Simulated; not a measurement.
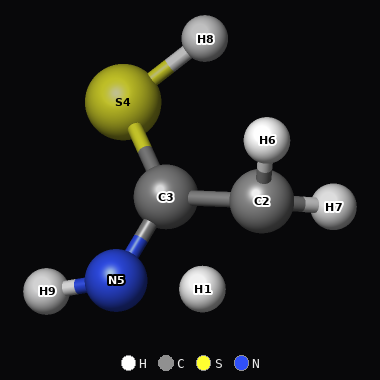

The system is the reacting system C2H5NS (one molecule; an intramolecular 1,3-shift); the picture shows the reference structure. The first coordinate is: distance H1–N5 (bond that forms); the second: distance H1–C2 (bond that breaks). Relaxed at each point: all other coordinates. The grid has 8 × 8 points. Points are written as (first, second). Energies: kcal/mol, counted from a guessed transition structure relaxed with its forming and breaking bonds held. Energies and slopes of some neighbouring points disagree (a jump in structure or state, or too coarse a mesh). The reference is spin-restricted, so regions where a bond is pulled apart into radicals lie too high. Method: RKS r2SCAN0-D4/def2-SVP.

Its coordinates:

```yaml
atoms:
  - { symbol: H, position_ang: [-1.1453, -0.3872, -0.8982] }
  - { symbol: C, position_ang: [0.0380, -0.9941, -0.4980] }
  - { symbol: C, position_ang: [-0.0778, 0.3429, 0.1318] }
  - { symbol: S, position_ang: [1.0088, 1.1669, 1.2249] }
  - { symbol: N, position_ang: [-1.1906, 0.8295, -0.2872] }
  - { symbol: H, position_ang: [0.0128, -1.8295, 0.2111] }
  - { symbol: H, position_ang: [0.8698, -1.0867, -1.2057] }
  - { symbol: H, position_ang: [1.9313, 0.1932, 1.2734] }
  - { symbol: H, position_ang: [-1.4472, 1.7651, 0.0479] }
```

Range: distance H1–N5 (bond that forms) from 0.918 to 2.418 Å; distance H1–C2 (bond that breaks) from 0.963 to 2.763 Å.

**What landscape does the calculation give?**

The lowest grid point is at (2.418 Å, 1.121 Å), −55 kcal/mol from a guessed transition structure relaxed with its forming and breaking bonds held. It lies at the edge of the scanned range, so the true minimum may lie outside. Some other grid points that lie below all their computed neighbours, which need not make them true minima: (1.050 Å, 2.448 Å) (8 kcal/mol higher). The highest grid point, (0.918 Å, 0.963 Å), lies 219 kcal/mol above the lowest.

```
second ↓, first →  0.918  1.050  1.231  1.438  1.663  1.903  2.155  2.418
            2.763    −42    −47    −31     −5     23     48     68     82
            2.448    −43    −47    −31     −4     25     50     66     65
            2.145    −37    −41    −25      2     30     47     46     44
            1.857    −22    −29    −14     22     25     24     21     18
            1.587      3     −7     11      7      3     −3     −8    −11
            1.339     43     32      9     −7    −20    −29    −36    −39
            1.121    100     58     17    −11    −31    −44    −52    −55
            0.963    163     99     44      5    −20    −35    −44    −47
```

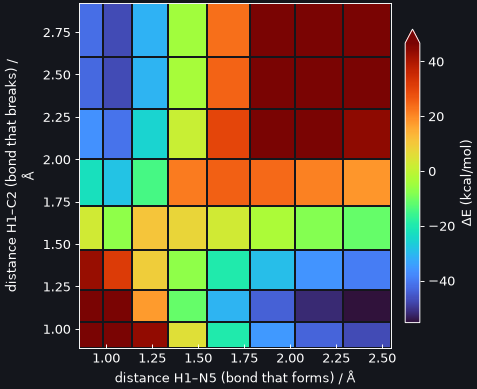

The picture shows one coloured cell a grid point, one colour for all values above the top of the scale.

Each point was launched as `dft run input.yaml --threads 1 --pin off --max-ram 2560MiB --backend cpu --events-out ev --progress --plain --runs-dir out`. Time for the 64 points that were run: 29 min on 1 thread of Arm Neoverse V1, on a shared host.
